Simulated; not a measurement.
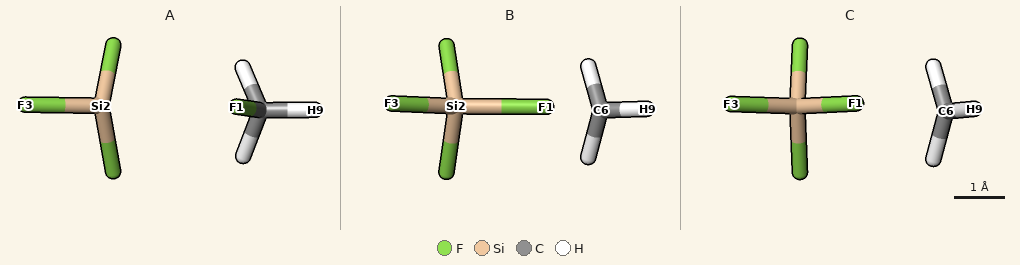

Three geometries of CH₃F₄Si (multiplicity 2): a saddle point and the two minima that it joins, in shuffled order. The picture is a stick view, seen at a tilt. Sticks join atoms that are closer than about 1.2 times the sum of their covalent radii (a little more with hydrogen).

Stationary points at PBE0-D4/def2-TZVP, single-point energies with CCSD(T)/CBS, CCSD(T), PBE0-D4 (def2-TZVPP where no basis is named). The energies are electronic, without zero-point or thermal terms, and both ends are the minima reached downhill from the saddle, with any fragments still in contact. CCSD(T)/CBS stands for a frozen-core estimate: MP2 correlation extrapolated from def2-TZVPP and def2-QZVPP, CCSD(T) minus MP2 from the smaller set.

Identify the saddle point and describe the reaction.

Frame B is the saddle point. Counted by bonded pieces, C holds CH₃ + SiF₄ and A holds CH₃F + SiF₃. From C over the saddle to A, a bond forms: C–F (3.35 → 1.67 → 1.39 Å). A bond breaks: F–Si (1.56 → 1.83 → 2.75 Å). The saddle has one imaginary mode, 758i cm⁻¹. With CCSD(T)/CBS the barrier is 297.1 kJ/mol from C and 84.9 kJ/mol from A, and A lies 212.3 kJ/mol above C.

```tsv
level	barrier from C (kJ/mol)	barrier from A (kJ/mol)	A less C (kJ/mol)
CCSD(T)/CBS	297.1	84.9	212.3
CCSD(T)	301.3	90.6	210.7
PBE0-D4	258.4	70.3	188.1
```

Against CCSD(T)/CBS, CCSD(T) comes closest on the barrier from C (+4.2 kJ/mol) and PBE0-D4 misses most (−38.7 kJ/mol).

Limits of the set-up: the start holds two separate molecules, 3.1 Å apart at their closest, whose relative position is a soft coordinate.

Wall times with 9 atoms in the input, where recorded: PBE0-D4/def2-TZVPP (3 runs), 3.7 to 5.5 s each on 4 threads; CCSD(T)/def2-TZVPP (3 runs), 7 to 10 s each on one NVIDIA H100 GPU, with 4 threads; PBE0-D4/def2-TZVP vibrational analysis (3 runs), 32 to 72 s each on one NVIDIA H100 GPU, with 4 threads. They ran on 4 threads of AMD EPYC 7R13, plus one NVIDIA H100 GPU for 6 of the runs. Each time covers all that its run computed. The hosts and some GPUs were shared, and the program was a development build.
